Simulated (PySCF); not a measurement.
**NMR shielding calculation of C$_{3}$H$_{6}$P$_{2}$**

The run: NMR shielding calculation of C$_{3}$H$_{6}$P$_{2}$. Method and program: GIAO OLYP/6-311G** NMR shielding, non-relativistic, gas phase (PySCF 2.14.0).

The geometry comes from this level: GFN2-xTB. It belongs to a series of runs on one base structure; here: OLYP/6-311G**; guess sap. Figures and captions count atoms from 1; the log counts them from 0 in places.

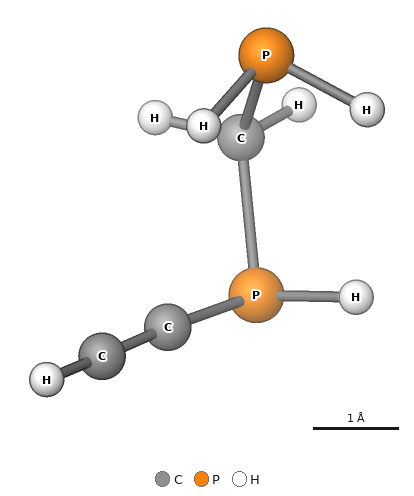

Figure 1. The structure as given in the input (ball-and-stick view, seen at an oblique angle). Bond lengths as drawn: C–C 1.20 Å, C–H 1.05 to 1.10 Å, C–P 1.76 to 1.87 Å and H–P 1.39 to 1.41 Å.

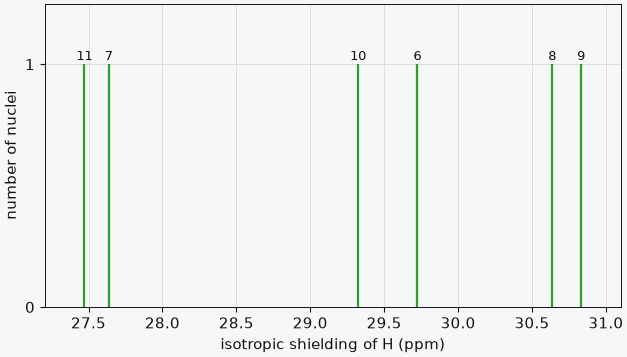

Figure 2. Isotropic shieldings of the hydrogen nuclei in this fixed geometry, labelled by atom number; shielding grows to the right, so chemical shift grows to the left. The least shielded is H11 (27.5 ppm), the most shielded H9 (30.8 ppm).

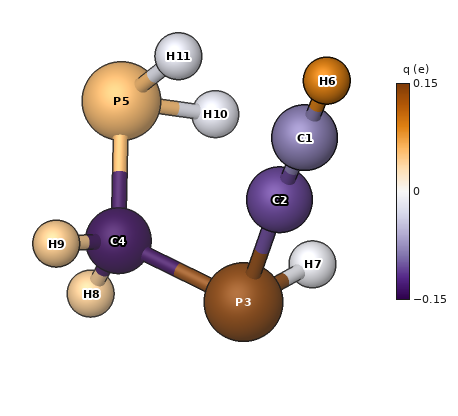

Figure 3. Hirshfeld charges, as the colour of each atom (ball-and-stick view, seen at a tilt; atoms are numbered from 1 in the order of the input). By element: C −0.15 to −0.08, P +0.06 to +0.15 and H −0.02 to +0.09 e.

These pictures come from the run below.

Input
```
{"job": {"kind": "nmr", "xc": "OLYP", "basis": "6-311G**", "pop": true, "scf": {"guess": "sap"}}, "charge": 0, "multiplicity": 1}
C      2.494679     0.203823    -0.179756
C      1.505901    -0.415485    -0.473018
P      0.147851    -1.482183    -0.835324
C     -1.213513    -0.535563     0.030342
P     -1.464319     1.274655    -0.334216
H      3.340028     0.782684     0.055660
H     -0.077279    -0.923151    -2.107289
H     -2.156012    -1.048634    -0.196335
H     -1.058348    -0.637979     1.110953
H     -1.393883     1.153427    -1.723984
H     -0.119681     1.631077    -0.253235
```

The first line tells a small driver script what to run in PySCF; the rest is the geometry in Å.

Launched with:
```bash
OMP_NUM_THREADS=1 python <driver script> task.json out
```

The program's output
```
final grid: 89712 points
cycle   1  E = -792.6125255413  dE =  5.838e+00  |g| = 4.194e+00  |ddm| = 1.235e+01
cycle   2  E = -774.5629520669  dE =  1.805e+01  |g| = 9.351e+00  |ddm| = 1.506e+01
cycle   3  E = -795.1443669466  dE = -2.058e+01  |g| = 4.052e+00  |ddm| = 9.051e+00
cycle   4  E = -788.7410471895  dE =  6.403e+00  |g| = 4.296e+00  |ddm| = 7.660e+00
cycle   5  E = -799.9403673225  dE = -1.120e+01  |g| = 1.370e+00  |ddm| = 7.281e+00
cycle   6  E = -800.0872621769  dE = -1.469e-01  |g| = 1.296e+00  |ddm| = 2.162e+00
cycle   7  E = -800.4821044193  dE = -3.948e-01  |g| = 4.912e-01  |ddm| = 1.137e+00
cycle   8  E = -800.5301191049  dE = -4.801e-02  |g| = 2.102e-01  |ddm| = 5.571e-01
cycle   9  E = -800.5445458117  dE = -1.443e-02  |g| = 3.373e-02  |ddm| = 2.811e-01
cycle  10  E = -800.5447487834  dE = -2.030e-04  |g| = 2.044e-02  |ddm| = 6.307e-02
cycle  11  E = -800.5448838009  dE = -1.350e-04  |g| = 3.687e-03  |ddm| = 2.995e-02
cycle  12  E = -800.5448878711  dE = -4.070e-06  |g| = 9.518e-04  |ddm| = 6.741e-03
cycle  13  E = -800.5448881601  dE = -2.889e-07  |g| = 2.854e-04  |ddm| = 1.909e-03
cycle  14  E = -800.5448881871  dE = -2.701e-08  |g| = 7.015e-05  |ddm| = 5.072e-04
cycle  15  E = -800.5448881885  dE = -1.397e-09  |g| = 1.785e-05  |ddm| = 1.113e-04
cycle  16  E = -800.5448881886  dE = -9.754e-11  |g| = 5.445e-06  |ddm| = 2.453e-05
converged SCF energy = -800.5448881886

GIAO shielding tensors (ppm)
atom      isotropic    diamagn.    paramagn.     s11        s22        s33       span
  0 C       92.058     260.543    -168.486     19.101     26.860    230.212    211.111
  1 C      110.326     267.198    -156.872     17.945     25.840    287.192    269.247
  2 P      375.976     965.301    -589.325    293.524    341.589    492.814    199.290
  3 C      172.365     250.502     -78.137    159.770    173.391    183.935     24.164
  4 P      450.454     966.564    -516.109    308.986    462.596    579.782    270.795
  5 H       29.725      33.382      -3.656     24.962     25.650     38.563     13.601
  6 H       27.637      29.050      -1.413     24.712     26.284     31.913      7.201
  7 H       30.637      29.895       0.741     25.015     29.429     37.466     12.451
  8 H       30.832      30.926      -0.093     26.190     29.296     37.011     10.821
  9 H       29.324      30.895      -1.571     25.377     27.792     34.803      9.425
 10 H       27.472      31.389      -3.917     22.275     28.345     31.798      9.522
```

Key numbers

| quantity | value |
| --- | --- |
| outcome | converged |
| total energy | −800.544888 hartree |
| HOMO | −5.55 eV |
| LUMO | −1.15 eV |
| dipole moment | 0.34 D |
| isotropic shielding, C | 92.1 to 172.4 ppm |
| isotropic shielding, P | 376.0 to 450.5 ppm |
| isotropic shielding, H | 27.5 to 30.8 ppm |
| hardware | 1 CPU thread, shared host |
| wall time | 16 s |
| peak memory | 0.66 GiB |

Settings chosen away from the usual ones: OLYP/6-311G**; guess sap.

Hardware used: one thread of Arm Neoverse V2. The machine was shared with other jobs.
